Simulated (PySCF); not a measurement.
## CH₂OSi: single-point calculation

CH₂OSi, computed with RKS wB97M-V/def2-TZVPP, density fitting (PySCF 2.14.0).

The geometry comes from this level: PBE0-D4/def2-TZVP.

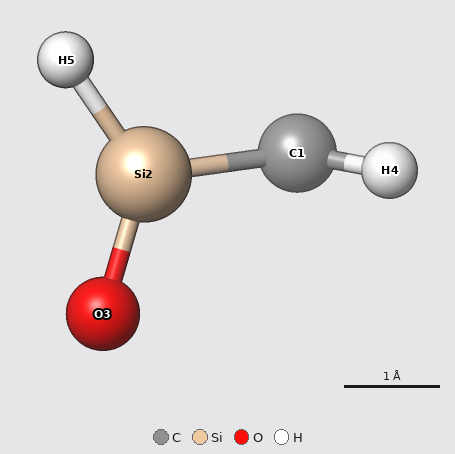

Figure 1. The input geometry (ball-and-stick view, seen at a tilt; atoms are numbered from 1 in the order of the input). Bond lengths as drawn: C–H 1.09 Å, C–Si 1.78 Å, H–Si 1.48 Å and O–Si 1.53 Å.

### Input file
```python
import json, numpy as np
from pyscf import gto, scf, dft, mp, cc
EV, BOHR = 27.211386245988, 0.529177210903
mol = gto.M(atom="""
C -0.658509 -0.159239 0.971266
Si 0.487059 0.205570 -0.343554
O 0.840449 -1.054641 -1.136291
H -1.740540 -0.284003 0.903476
H 1.163716 1.525100 -0.334759
""", basis="def2-tzvpp", charge=0, spin=0, max_memory=4335, verbose=0)
def mean_field(mol, dm=None):
    mf = dft.RKS(mol, xc="wb97m-v").density_fit()
    mf.conv_tol = 1e-9; mf.grids.level = 4
    mf.kernel(dm0=dm)
    if not mf.converged: mf = mf.newton().run(mf.mo_coeff, mf.mo_occ)
    assert mf.converged
    return mf
def d4(mol):
    return 0.0, np.zeros((5, 3))
def energy_and_gradient(mol, dm=None):
    mf = mean_field(mol, dm); e, g = d4(mol)
    return mf, (mf.e_tot + e) * EV, (mf.nuc_grad_method().kernel()[:5] + g) * EV / BOHR
out = {}
mf = mean_field(mol); e = d4(mol)[0]
out.update(energy=(mf.e_tot + e) * EV, converged=True, dispersion=e * EV)
out['s2'] = mf.spin_square()[0]; out['nelec'] = mol.nelec
print(f"Total energy {out['energy']:.6f} eV, <S^2> {out['s2']:.4f}")
json.dump(out, open("out.json", "w"), default=float)
```

Launched with:
```bash
OMP_NUM_THREADS=2 python run.py
```

### Log
```
Total energy -10989.771489 eV, <S^2> 0.0000
```

### Summary

| quantity | value |
| --- | --- |
| outcome | converged |
| total energy | −10989.7715 eV |
| hardware | 2 threads of Oxide Virtual Turin-like, 27 GiB of memory available, shared host |
| wall time | 4.9 min (CPU time 9.8 min) |
| peak memory | 0.74 GiB |
